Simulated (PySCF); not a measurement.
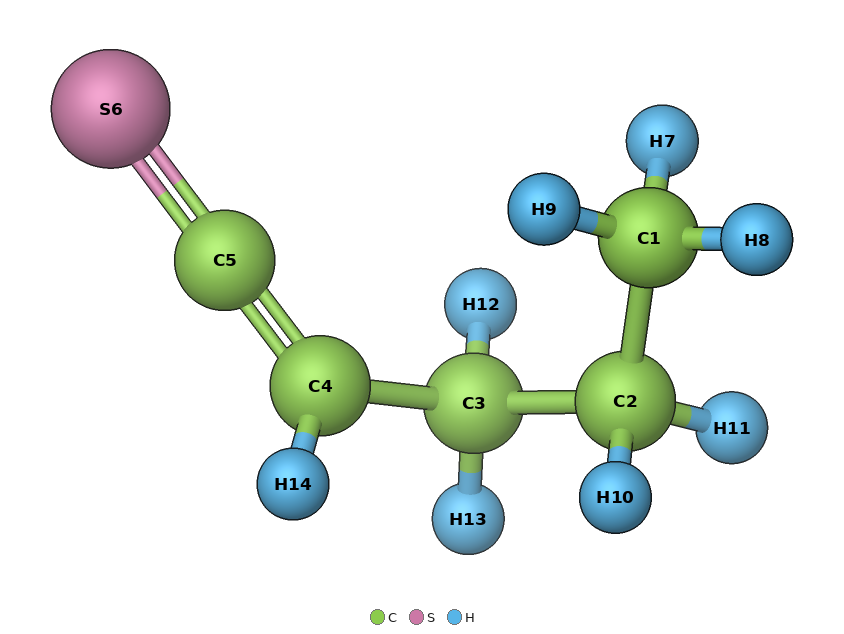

The geometry was computed by an optimisation with GFN2-xTB. No frequency run is at hand to confirm it as a minimum. Level of theory: delta-SCF UKS SCAN, pcX-2 on the ionised atom, pcseg-1 elsewhere, spin-free X2C (PySCF 2.14.0).

Give the core-electron binding energies (to vacuum; p and d levels without spin–orbit splitting) of C1 1s, C2 1s, C3 1s, C4 1s, C5 1s, S6 1s, S6 2p.

```
atom  level  binding energy (eV)
  C1     1s                290.4
  C2     1s                290.6
  C3     1s                290.9
  C4     1s                290.3
  C5     1s                291.7
  S6     1s               2477.2
  S6     2p                169.8
```

Cost: the PySCF run behind this (14 atoms in its input) took 77 s on one thread (processor not recorded).
